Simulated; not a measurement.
## Cu(111) / 2 × (2 Ru(0001), 2 Cu(111)) / Cu(111): do interface resistances add?

Aim: resistance against the number of bilayers, first Cu(111) / 2 × (2 Ru(0001), 2 Cu(111)) / Cu(111).

Program: an electronic-structure code. Level of theory: plane-wave DFT, PBE, PAW files; ballistic transport by layer matching (Landauer), zero bias. Results are calculated unless marked as measured.

**1. Set-up**

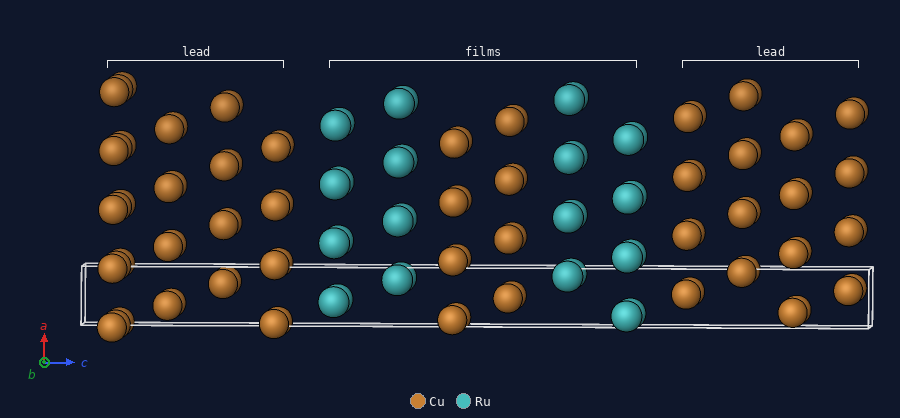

The starting structure, seen from the side, with the c axis across the page (copper orange, ruthenium teal). 4×2×1 cells are drawn. Some periodic images of atoms are drawn too.

The cell holds 14 atoms: 10 Cu and 4 Ru. Cell: a = 2.556 Å, b = 2.556 Å, c = 30.502 Å, α = 87.6°, β = 92.4°, γ = 120.0°. It derives from Cu and Ru. Regions: lead, 8 atoms (8 Cu); films, 6 atoms (4 Ru and 2 Cu). The structure is stacked along c, and the current runs across the ab planes.

**2. With 2 films**

The film is laid into the lead at the lead's in-plane lattice, and the cell closes on the lead's own image. The mesh across the current, 32×32, is finer than the density's, because channels open and close sharply across the zone. Energies from -1 to 1 eV in steps of 0.036 eV cover the slope of the Fermi function at 300 K, so the program can form a conductance.

Contents of input.yaml:

```yaml
crystal:
  lattice:
    - [2.5561627297, 0.0, 0.0]
    - [-1.2780813649, 2.2137018601, 0.0]
    - [-1.2780813649, 0.73790062, 30.4667750345]
  atoms:
    - { symbol: Cu, position: [0.0114173452, 0.9885826548, 0.0342520356] }
    - { symbol: Cu, position: [0.367585369, 0.632414631, 0.1027561069] }
    - { symbol: Cu, position: [0.7237533927, 0.2762466073, 0.1712601782] }
    - { symbol: Cu, position: [0.0799214165, 0.9200785835, 0.2397642495] }
    - { symbol: Ru, position: [0.4377953987, 0.5622046013, 0.3133861961] }
    - { symbol: Ru, position: [0.7973753393, 0.2026246607, 0.3921260178] }
    - { symbol: Cu, position: [0.1552493215, 0.8447506785, 0.4657479644] }
    - { symbol: Cu, position: [0.5114173452, 0.4885826548, 0.5342520356] }
    - { symbol: Ru, position: [0.8692913274, 0.1307086726, 0.6078739822] }
    - { symbol: Ru, position: [0.228871268, 0.771128732, 0.6866138039] }
    - { symbol: Cu, position: [0.5867452502, 0.4132547498, 0.7602357505] }
    - { symbol: Cu, position: [0.9429132739, 0.0570867261, 0.8287398218] }
    - { symbol: Cu, position: [0.2990812977, 0.7009187023, 0.8972438931] }
    - { symbol: Cu, position: [0.6552493215, 0.3447506785, 0.9657479644] }
kpoints:
  mp_grid: { grid: [17, 17, 1] }
hamiltonian:
  xc: pbe
scf:
  occupations: { method: fermi_dirac, width: 0.1 }
output:
  transmission: { leads: [[0, 1]], kmesh: [32, 32], e_range: [-1.0, 1.0], de: 0.036 }
  write_potential: true
  write_density: true
  volumetric_format: npy
  elf: true
```

Started as:

```bash
$ dft run input.yaml --threads 4 --pin off --max-ram 8192MiB --backend cpu --events-out ev --progress --plain --runs-dir out
```

Numbers of over 12 decimals in the logs are rounded to 6 here.

The program printed:

```text
Warning: crystal.symmetry: narrowed to the stabiliser of the k-point mesh — unitary ops 12 → 4; excluded 8 operations that carry a point of the 17×17×1 mesh (shift [0, 0, 0]) off the mesh (the run samples exactly the mesh kpoints.mp_grid names, as under crystal.symmetry.detect: false, and its converged state has the mesh's symmetry, not the crystal's; ε∞, the Born charges and the force constants of a linear response (`dielectric:` by the response, `phonons.method: dfpt`) are averaged over those of the crystal's operations that the state keeps within a tolerance, where `mesh_tensors`, `unaveraged_element` or `gamma_mean_max_change_ev_ang2` stands beside them; [rest of the remark cut]
Engine: dft, aarch64-unknown-linux-gnu
Pseudopotentials: kind: paw
Pseudopotential: Cu, paw, valence charge 19, recommended cutoff 420 eV (normal), Cu.paw
Pseudopotential: Ru, paw, valence charge 16, recommended cutoff 420 eV (normal), Ru.paw
Functional definition: PBE
  parameter kappa = 0.804
  parameter beta = 0.066725
  exchange = pbe_x(kappa = kappa, mu = beta*pi^2/3)
  correlation = pbe_c(beta = beta)
Crystal: 14 atoms, lattice volume = 172.399 Å³
Basis set: ecut = 420 eV, 3431 PW (Γ)
Bands: 153, of which v1, the nominal top of the filled ones, is band 127 counted from 1 (126 counted from 0)
Symmetry: 4 space group operations
k-points: 81 of 289
Non-local potential: Cu, projectors of the file, l = 0: 3, l = 1: 2, l = 2: 3, l = 3: 1
Non-local potential: Ru, projectors of the file, l = 0: 3, l = 1: 2, l = 2: 2, l = 3: 1
PAW form: soft (Blöchl's): semilocal exchange-correlation on the pseudo side does not see the compensation charge
PAW one-centre angular grid: Cu, 590 points (default); XC on 64 Gauss nodes
PAW one-centre angular grid: Ru, 590 points (default); XC on 64 Gauss nodes
Initial density: superposition of atomic densities (neutral atoms: chi_scale 0, normalization atom), corrected by the library's trained network
Initial wavefunctions: pseudopotential atomic-orbital guess
Functional: x = pbe(κ = 0.804, μ = 0.219515), c = pbe(β = 0.066725)
SCF iter   1: F=—  HF=-89764.519547 eV  |F-HF|=—  |Δ(HF+E_count)|=         —  Δρ=1.56e-2  dr2=2.93e0  ethr=1.77e-3  ⟨swp⟩=5.0  Hψ=36820  notcnv=0  defer=721
preconditioner: auto → Kerker (q_TF=auto, 2.910 Å⁻¹)  [metal: Δε(μ)=0.000 eV  Ē_g=8.655 eV  σ=0.100 eV  W_gap=0.00  n_scr=64 (ndim 8)  ℏωp=33.7 eV  f_vac=0.000  D(μ)=9.49/eV (n_scr^D=114)]
SCF iter   2: F=—  HF=-89764.466321 eV  |F-HF|=—  |Δ(HF+E_count)|=   5.32e-2  Δρ=6.64e-3  dr2=1.06e0  ethr=1.15e-3  ⟨swp⟩=1.1  Hψ=14266  notcnv=0  defer=753
SCF iter   3: F=—  HF=-89764.431331 eV  |F-HF|=—  |Δ(HF+E_count)|=   3.50e-2  Δρ=5.02e-3  dr2=1.93e-1  ethr=4.18e-4  ⟨swp⟩=1.5  Hψ=11586  notcnv=0  defer=759
SCF iter   4: F=—  HF=-89764.422086 eV  |F-HF|=—  |Δ(HF+E_count)|=   9.24e-3  Δρ=1.17e-3  dr2=3.53e-2  ethr=7.59e-5  ⟨swp⟩=1.0  Hψ=11489  notcnv=0  defer=759
SCF iter   5: F=—  HF=-89764.420638 eV  |F-HF|=—  |Δ(HF+E_count)|=   1.45e-3  Δρ=5.01e-4  dr2=2.64e-3  ethr=1.39e-5  ⟨swp⟩=1.0  Hψ=11746  notcnv=0  defer=757
SCF iter   6: F=—  HF=-89764.420540 eV  |F-HF|=—  |Δ(HF+E_count)|=   9.83e-5  Δρ=5.07e-4  dr2=4.09e-3  ethr=1.04e-6  ⟨swp⟩=2.0  Hψ=15525  notcnv=0  defer=756
SCF iter   7: F=—  HF=-89764.420468 eV  |F-HF|=—  |Δ(HF+E_count)|=   7.17e-5  Δρ=1.26e-4  dr2=8.51e-4  ethr=1.04e-6  ⟨swp⟩=1.0  Hψ=11492  notcnv=0  defer=756
SCF iter   8: F=—  HF=-89764.420462 eV  |F-HF|=—  |Δ(HF+E_count)|=   6.30e-6  Δρ=1.26e-4  dr2=2.46e-4  ethr=3.35e-7  ⟨swp⟩=1.0  Hψ=11593  notcnv=0  defer=755
SCF iter   9: F=—  HF=-89764.420469 eV  |F-HF|=—  |Δ(HF+E_count)|=   6.98e-6  Δρ=2.92e-5  dr2=9.95e-6  ethr=9.68e-8  ⟨swp⟩=1.0  Hψ=11498  notcnv=0  defer=755
SCF iter  10: F=—  HF=-89764.420505 eV  |F-HF|=—  |Δ(HF+E_count)|=   3.58e-5  Δρ=2.53e-5  dr2=4.30e-6  ethr=3.92e-9  ⟨swp⟩=1.4  Hψ=13325  notcnv=0  defer=813
SCF iter  11: F=—  HF=-89764.420504 eV  |F-HF|=—  |Δ(HF+E_count)|=   1.89e-7  Δρ=4.43e-6  dr2=1.02e-7  ethr=1.69e-9  ⟨swp⟩=1.0  Hψ=11498  notcnv=0  defer=813
SCF iter  12: F=-89764.420504 eV  HF=-89764.420504 eV  |F-HF|=2.61e-8  |Δ(HF+E_count)|=   9.17e-9  Δρ=1.29e-6  dr2=2.70e-8  ethr=3.94e-11  ⟨swp⟩=7.3  Hψ=35788  notcnv=0
SCF 1 converged in 12 iterations: F = -89764.420504 eV  dr2 = 2.70e-8
  greatest PAW one-centre occupation: 1.000 electrons in one spin orbital (limit 2), on the Cu atom at site 11 (counted from 0), in its partial waves of l = 0
transmission: 1338 of 13377 steps passed
transmission: 2676 of 13377 steps passed
[...]
transmission: 13377 of 13377 steps passed
SCF converged after 12 iterations
Free energy (F): -89764.420504 eV
Harris-Foulkes:  -89764.420504 eV  (|F-HF|=2.61e-8)
Internal energy: -89764.123563 eV  (E = F + TS)
E sigma→0 (E₀):  -89764.272034 eV
Entropy (-TS):   -0.296941 eV (-21.210 meV/atom)
Fermi energy:    18.905303 eV
--- Per-component energies (eV) ---
  E_band       = -3697.127565
  E_kinetic    = 5062.487356
  E_local      = -56569.079267  (includes V_loc(G=0)·N_el)
  E_nonlocal   = 5269.745848
  E_hartree    = 25026.698471
  E_xc         = -1659.721055
  E_vxc        = -2115.272931  (∫ρ·V_xc dr)
  E_paw        = -30468.552486  (= ΣΔE_a)
  E_vpaw       = -5398.385263  (= ΣTr[D̂ρ^β])
  E_aug_tail   = 0.002159  (compensation charges beyond the density's cutoff)
  E_ewald      = -36425.704589
  E_smearing   = -0.296941  (= −TS)
  E_closure    = -0.000000  (closes the sum)
  Σ components = -89764.420504   (vs F -89764.420504, Δ=0.00e0)
--- Band table (eV; the first three rows and the last of 81) ---
  k-point 0: bands = [... 123 lower, 17.0890, 17.0894, 17.1584, 17.1589, 17.2408, 17.2413, 17.3091, 17.3569, ... 22 higher]
  k-point 1: bands = [... 123 lower, 17.0234, 17.0541, 17.1087, 17.1723, 17.2292, 17.2456, 17.6551, 17.6682, ... 22 higher]
  k-point 2: bands = [... 123 lower, 17.1518, 17.1743, 17.2244, 17.2884, 17.3144, 17.5218, 17.7279, 18.0760, ... 22 higher]
  k-point 80: bands = [... 123 lower, 19.4259, 19.4442, 19.4716, 19.4718, 19.8746, 20.3058, 20.5873, 20.8447, ... 22 higher]
--- Transmission ---
  basis      : 55 plane waves across, 49 finite elements along
  points     : 273, standing for a mesh of 32 x 32
  filling    : by the input's occupations and mesh, since the crystals that have channels conduct as metals do. If one of these is a semiconductor, that mesh has misplaced its level
  energies   : 56 from -1.000000 to 0.980000 eV about the Fermi level, 0.036000 eV apart; the leads are filled to 0.000000 eV, and channels, transmission and decay are at 0.008000 eV
  crystal 0  : Cu1, at the sites [0, 1], period 2.0871 Å, over 16.70 Å; its Hamiltonian steps by up to 6.4 meV
    offset         : up to 0.0000 Å between an atom of the period and one for which it stands
    filled         : 17.8 meV over the level at which it is neutral
    channels       : 7.880859e-1 a spin
    conductance    : 1.0810e15 S/m² at 300 K; may be off by some 0.0 % by where its bands' edges are placed, 2.9 % from the k-mesh, 0.1 % from the distance to neutral
    slowest decay  : 0.0486 /Å at (0.0938, 0.0000)
  junction   : crystal 0 to crystal 0, 0.70 to 29.08 Å
    transmission   : 5.815284e-1 a spin
    conductance    : 7.7733e14 S/m² at 300 K (7.9252e14 on every other point, 7.7782e14 on every other energy)
    error estimate : 0.1 % from the energy spacing and 0.0 % from band edges of the leads and from resonances (wavevectors taken as independent; lower de), 5.0 % from the k-mesh, 3.4 % from the steps of its leads' Hamiltonians or their offsets (lay more layers), 1.5 % from the distance to neutral
    resistance     : 3.6141e-4 Ω µm² beyond half of each lead's own
```

It took 3.6 min on 4 threads of Arm Neoverse V2, shared host; peak memory 1.8 GiB; 13 min of CPU time.

Numbers from this step:

```
free energy                                                                : -89764.4205 eV
energy at zero smearing                                                    : -89764.2720 eV
Fermi energy                                                               : 18.91 eV
cell area                                                                  : 5.659 Å²
step of the lead's potential                                               : 6.4 meV
ballistic conductance of the lead                                          : 1.08e15 S/m²
estimated errors of the lead's conductance                                 : 0, 2.9, 0.1 % (band edges, k-mesh, distance from neutral)
lead conductance per cell                                                  : 0.7895 G₀
conductance of the junction                                                : 7.77e14 S/m²
junction conductance per cell                                              : 0.5677 G₀
estimated errors of the junction's conductance                             : 0.1, 0, 5, 3.4, 1.5 % (energy step, band edges, k-mesh, leads' steps, distance from neutral)
area resistance that the stack adds (contact term taken off, spin by spin) : 0.3614 fΩ m²
```

Per spin. The transmission, zone mean by energy, zero at the Fermi level:

```
energy (eV)  transmission, zone mean
     -1.000                    0.334
     -0.892                    0.296
     -0.784                    0.288
     -0.640                    0.392
     -0.532                    0.461
     -0.424                    0.492
     -0.316                    0.486
     -0.172                    0.485
     -0.064                    0.526
      0.008                    0.582
      0.044                    0.576
      0.152                    0.620
      0.296                    0.728
      0.404                    0.755
      0.512                    0.723
      0.620                    0.653
      0.764                    0.570
      0.872                    0.488
      0.980                    0.545
```

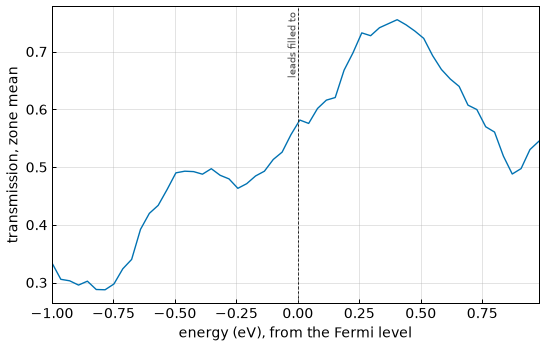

Transmission, zone mean, plotted against energy.

Per spin. Open channels, zone mean, lead against energy, zero at the Fermi level:

```
energy (eV)  open channels, zone mean, lead
     -1.000                           0.647
     -0.784                           0.688
     -0.604                           0.741
     -0.388                           0.753
     -0.208                           0.782
      0.008                           0.788
      0.188                           0.835
      0.404                           0.823
      0.584                           0.829
      0.800                           0.847
```

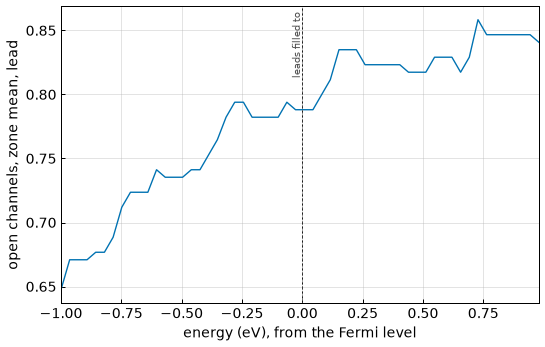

Open channels, zone mean, lead, plotted against energy.

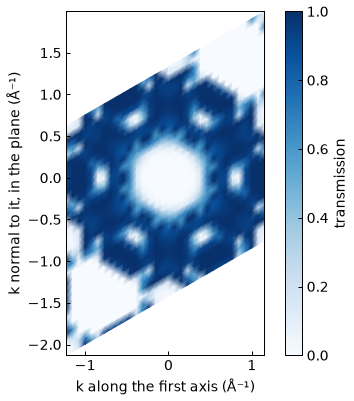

Transmission over k1 and k2. At 0.0080 eV from the Fermi level.

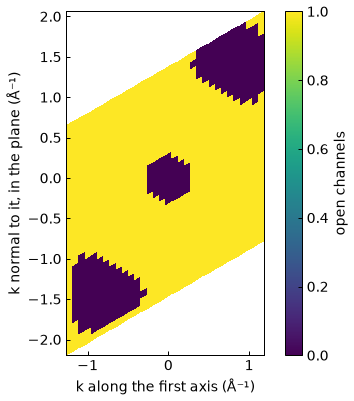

Open channels over k1 and k2. At 0.0080 eV from the Fermi level.

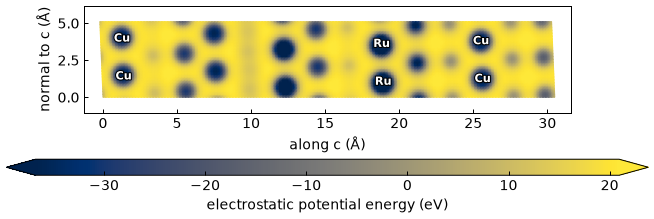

Electrostatic potential energy in the ca plane at fractional y = 0.057, with atoms of Cu and Ru within 0.2 Å of it. With pseudopotentials it is smooth inside the atoms' cores, unlike the true potential. The map starts off the cell's origin, so that atoms lie inside it.

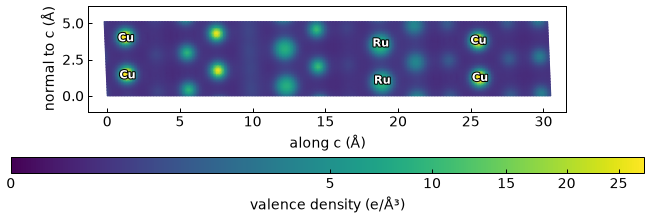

Valence density in the ca plane at fractional y = 0.057, with atoms of Cu and Ru within 0.2 Å of it. It is the smooth field of the valence electrons, not physical close to the nuclei. The map starts off the cell's origin, so that atoms lie inside it. The colour scale is stretched toward low values.

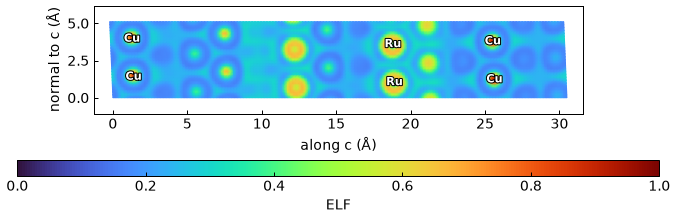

ELF in the ca plane at fractional y = 0.057, with atoms of Cu and Ru within 0.2 Å of it. It is the smooth field of the valence electrons, not physical close to the nuclei. The map starts off the cell's origin, so that atoms lie inside it.

The lead's potential steps by 6.4 meV from period to period, small in itself. The program estimates the junction's conductance to 5 % from the k-mesh, 1.5 % from the leads' distance from neutral and 3.4 % from their steps.

By hand: 1/G − 1/G_lead = 1/0.7773 − 1/1.081 = 0.361 fΩ m² with G in 10¹⁵ S/m².

**3. With 3 films, bilayers 3**

The stack now holds 3 films; the k-mesh follows the cell, and the energies span -0.27 to 0.27 eV.

System of this step: Cu(111) / 3 × (2 Ru(0001), 2 Cu(111)) / Cu(111). The cell holds 18 atoms: 12 Cu and 6 Ru. Cell: a = 2.556 Å, b = 2.556 Å, c = 39.439 Å, α = 90.0°, β = 90.0°, γ = 120.0°. It derives from Cu and Ru. Regions: lead, 8 atoms (8 Cu); films, 10 atoms (6 Ru and 4 Cu). The structure is stacked along c, and the current runs across the ab planes.

Contents of input.yaml:

```yaml
crystal:
  lattice:
    - [2.5561627297, 0.0, 0.0]
    - [-1.2780813649, 2.2137018601, 0.0]
    - [0.0, 0.0, 39.4388681645]
  atoms:
    - { symbol: Cu, position: [0.0, 0.0, 0.0264599141] }
    - { symbol: Cu, position: [0.3333333333, 0.6666666667, 0.0793797424] }
    - { symbol: Cu, position: [0.6666666667, 0.3333333333, 0.1322995706] }
    - { symbol: Cu, position: [0.0, 0.0, 0.1852193988] }
    - { symbol: Ru, position: [0.3333333333, 0.6666666667, 0.242092818] }
    - { symbol: Ru, position: [0.6666666667, 0.3333333333, 0.3029198282] }
    - { symbol: Cu, position: [0.0, 0.0, 0.3597932475] }
    - { symbol: Cu, position: [0.3333333333, 0.6666666667, 0.4127130757] }
    - { symbol: Ru, position: [0.6666666667, 0.3333333333, 0.4695864949] }
    - { symbol: Ru, position: [0.0, 0.0, 0.5304135051] }
    - { symbol: Cu, position: [0.3333333333, 0.6666666667, 0.5872869243] }
    - { symbol: Cu, position: [0.6666666667, 0.3333333333, 0.6402067525] }
    - { symbol: Ru, position: [0.0, 0.0, 0.6970801718] }
    - { symbol: Ru, position: [0.3333333333, 0.6666666667, 0.757907182] }
    - { symbol: Cu, position: [0.6666666667, 0.3333333333, 0.8147806012] }
    - { symbol: Cu, position: [0.0, 0.0, 0.8677004294] }
    - { symbol: Cu, position: [0.3333333333, 0.6666666667, 0.9206202576] }
    - { symbol: Cu, position: [0.6666666667, 0.3333333333, 0.9735400859] }
kpoints:
  mp_grid: { grid: [17, 17, 1] }
hamiltonian:
  xc: pbe
scf:
  occupations: { method: fermi_dirac, width: 0.1 }
output:
  transmission:
    leads: [[0, 1]]
    kmesh: [32, 32]
    e_range: [-0.27, 0.27]
    de: 0.036
  write_potential: true
  write_density: true
  volumetric_format: npy
```

The program printed:

```text
[...]
Crystal: 18 atoms, lattice volume = 223.168 Å³
Basis set: ecut = 420 eV, 4469 PW (Γ)
Bands: 195, of which v1, the nominal top of the filled ones, is band 162 counted from 1 (161 counted from 0)
Symmetry: 12 space group operations
[...]
k-points: 33 of 289
[...]
--- Transmission ---
  basis      : 55 plane waves across, 61 finite elements along
  points     : 102, standing for a mesh of 32 x 32
[...]
filled         : 16.0 meV over the level at which it is neutral
    channels       : 7.880859e-1 a spin
[...]
slowest decay  : 0.0521 /Å at (0.0938, 0.0000)
  junction   : crystal 0 to crystal 0, 0.70 to 38.05 Å
    transmission   : 5.639327e-1 a spin
[...]
resistance     : 4.1038e-4 Ω µm² beyond half of each lead's own
[key lines of the parts left out:]
SCF converged after 12 iterations
Free energy (F): -114771.097494 eV
Fermi energy:    19.238007 eV
```

The job ended after 58 s (4 threads; peak memory 1.8 GiB).

This step gave:

| Property | Result |
| --- | --- |
| free energy | -114771.0975 eV |
| energy at zero smearing | -114770.8891 eV |
| Fermi energy | 19.24 eV |
| step of the lead's potential | 6.2 meV |
| lead conductance per cell | 0.7894 G₀ |
| conductance of the junction | 7.49e14 S/m² |
| junction conductance per cell | 0.5468 G₀ |
| estimated errors of the junction's conductance | 0.1, 0, 5.7, 4.9, 1.6 % (energy step, band edges, k-mesh, leads' steps, distance from neutral) |
| area resistance that the stack adds (contact term taken off, spin by spin) | 0.4104 fΩ m² |

Per spin. The transmission, zone mean by energy, zero at the Fermi level:

```
energy (eV)  transmission, zone mean
     -0.270                    0.426
     -0.234                    0.413
     -0.198                    0.421
     -0.162                    0.440
     -0.126                    0.462
     -0.090                    0.482
     -0.054                    0.524
     -0.018                    0.539
      0.018                    0.564
      0.054                    0.563
      0.090                    0.600
      0.126                    0.608
      0.162                    0.638
      0.198                    0.661
      0.234                    0.690
      0.270                    0.718
```

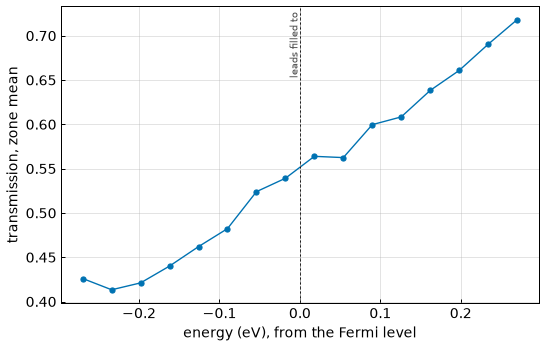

Transmission, zone mean, plotted against energy.

The conductance of the junction is 7.5e14 S/m², 3.7 % under the 7.8e14 S/m² of the last finished run, within the error estimates, leads' steps apart, of 5 and 5.7 %.

(Part 1 of 2 ends here.)

[Logs are printed without paths, hosts, clocks, repeated set-up lines and the standing remarks that a program may print on its own settings, such as how far it seeks lower states.]

[Hosts, paths, dates, database ids (printed as entryN), source tags and the programs' standing remarks are cut or masked in the printed files.]
